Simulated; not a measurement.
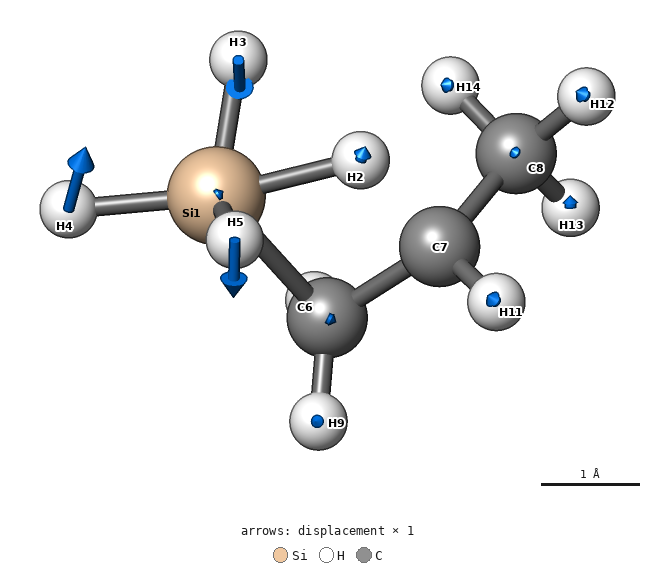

A saddle-point search of C₃H₁₀Si (coarse preliminary run). The starting structure is drawn; blue arrows show the displacements, at their true length. The two geometries are superimposed by the best rigid fit.

The picture is a ball-and-stick view, seen at a tilt.

The reaction that was planned forms Si1–C6, H2–C7 and breaks Si1–H2 (atoms numbered from 1 in input order).

The calculation used RKS PBE0-D4/def2-SVP.

Input
```yaml
crystal:
  periodic: [false, false, false]
  atoms:
    - {symbol: Si, position_ang: [-1.339694, -0.955689, 0.486143]}
    - {symbol: H, position_ang: [-1.120563, 0.516098, -0.019974]}
    - {symbol: H, position_ang: [-1.500318, -1.006407, -1.009428]}
    - {symbol: H, position_ang: [-1.851152, -2.337047, 0.892649]}
    - {symbol: H, position_ang: [-2.112384, -0.072152, 1.423792]}
    - {symbol: C, position_ang: [0.677030, -0.612957, 0.834860]}
    - {symbol: C, position_ang: [0.386172, 0.709499, 0.183784]}
    - {symbol: C, position_ang: [0.934578, 0.965832, -1.184575]}
    - {symbol: H, position_ang: [0.947076, -0.576639, 1.896520]}
    - {symbol: H, position_ang: [1.343465, -1.273558, 0.265351]}
    - {symbol: H, position_ang: [0.362006, 1.579326, 0.855070]}
    - {symbol: H, position_ang: [0.543320, 1.894550, -1.623863]}
    - {symbol: H, position_ang: [2.035122, 1.041004, -1.139234]}
    - {symbol: H, position_ang: [0.695441, 0.128340, -1.861196]}
basis:
  gaussian: {orbitals: def2-SVP}
hamiltonian: {xc: pbe0, dispersion: d4}
saddle:
  f_tol: 0.04
  max_steps: 70
  order_check: false
  mode_guess:
    - [0.8324, -0.7713, 0.4901]
    - [1.1225, 1.0626, -0.1891]
    - [0.0000, 0.0000, 0.0000]
    - [0.0000, 0.0000, 0.0000]
    - [0.0000, 0.0000, 0.0000]
    - [-0.9718, -0.1652, -0.1680]
    - [-0.9831, -0.1262, -0.1329]
    - [0.0000, 0.0000, 0.0000]
    - [0.0000, 0.0000, 0.0000]
    - [0.0000, 0.0000, 0.0000]
    - [0.0000, 0.0000, 0.0000]
    - [0.0000, 0.0000, 0.0000]
    - [0.0000, 0.0000, 0.0000]
    - [0.0000, 0.0000, 0.0000]
```

> Which element moves most?

Hydrogen: up to 0.85 Å, against 0.11 Å for carbon.

> What happened in the run?

The search converged after 21 steps with a largest force component of 0.0056 eV/Å and a curvature of −8.37 eV/Å² along the mode that it followed. The atom that moves furthest after the best rigid fit is H4 (0.85 Å). Largest moves by element: H 0.85 Å, C 0.11 Å, Si 0.09 Å. Some distances before and after: H2–C7 1.533 → 1.706 Å, C6–C7 1.502 → 1.410 Å, Si1–C6 2.075 → 2.149 Å, Si1–H2 1.572 → 1.597 Å. Bond angles that change, for instance: H3–Si1–H5 125.8° → 166.3°, H2–Si1–H4 168.2° → 133.3°, H4–Si1–C6 115.5° → 145.2°.

The run behind this (14 atoms in its input) took 98 s on 4 threads (processor not recorded). The program was a development build.
